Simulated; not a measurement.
# Bands of 2H-TiI₂ monolayer along high-symmetry lines in an electric field

2H-TiI₂ monolayer; a = 3.702 Å in the plane. Computed with PBE (a plane-wave cutoff of 420 eV and 12 × 12 × 1 k-points). The field stands at right angles to the layer. Each panel has its zero at its own valence-band top.

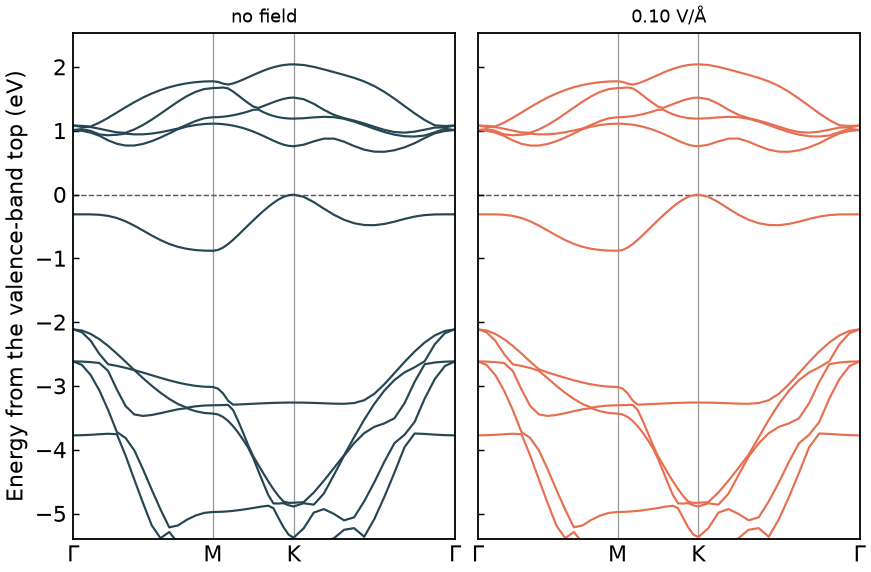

| field | gap on the path (eV) | smallest vertical gap (eV) | valence top | conduction bottom |
| --- | --- | --- | --- | --- |
| no field | 0.67 | 0.76 | K | between Γ and K (about 44 % of the way from Γ) |
| 0.10 V/Å | 0.67 | 0.76 | K | between Γ and K (about 44 % of the way from Γ) |

The gap on this path changes by less than 0.01 eV. Spin–orbit coupling is left out.

Wall times of the underlying runs (PBE-D3(BJ), TiI2, 3 atoms, k-mesh 12×12×1, cutoff 420 eV), all on 2 threads of Arm Neoverse V1, shared host:

| run | wall time |
| --- | --- |
| SCF, bands and DOS | 16 s |
| SCF and bands | 16 s |
